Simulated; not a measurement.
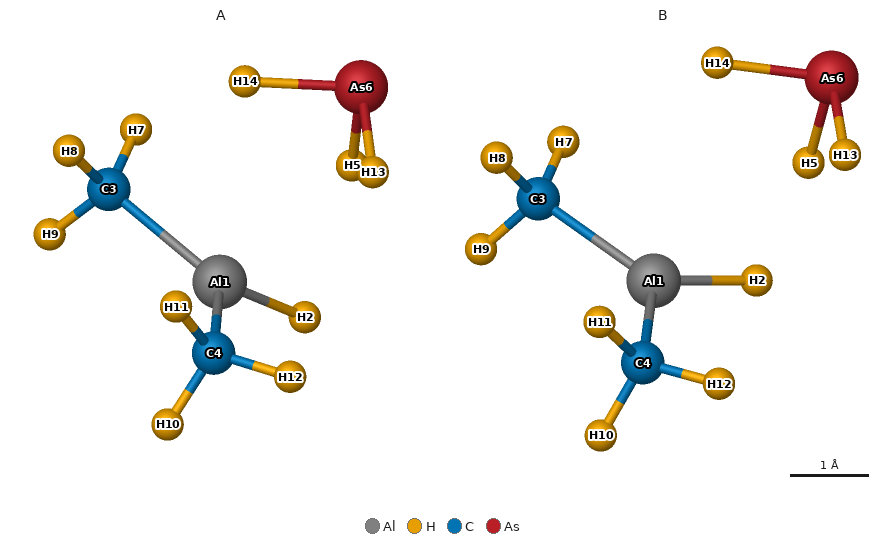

Two geometries of C$_{2}$H$_{10}$AlAs, drawn at one scale. One is the start of a relaxation, the other its converged end. The picture is a ball-and-stick view, seen at a tilt.

Theory: RKS PBE0-D4/def2-SVP. Set-up: no spin polarisation; force threshold 0.03 eV/Å; at most 50 steps.

**Which one is relaxed?**

Structure A is the relaxed one. The run was meant to prepare an end point of a later path (reaction) calculation, from a guessed geometry; whether the relaxed structure still is that end point isn't judged here. The largest move after the best rigid fit is that of H2, 0.60 Å. By element the largest moves are H 0.60 Å, As 0.40 Å, C 0.21 Å, Al 0.11 Å. Near-neighbour distances that change, for instance: Al1–As6 3.695 → 3.381 Å, Al1–H5 2.531 → 2.289 Å, Al1–H2 1.546 → 1.603 Å, H5–As6 1.516 → 1.539 Å. The energy falls by 0.150 eV in 8 geometry steps. The largest force component goes from 0.6 to 0.012 eV/Å.

Time and hardware: the PBE0-D4/def2-SVP relaxation behind this (14 atoms in its input) took 35 s on 4 threads of Arm Neoverse N1, with a peak memory of 0.34 GiB. The host was shared, so the time is rough. The program was a development build.
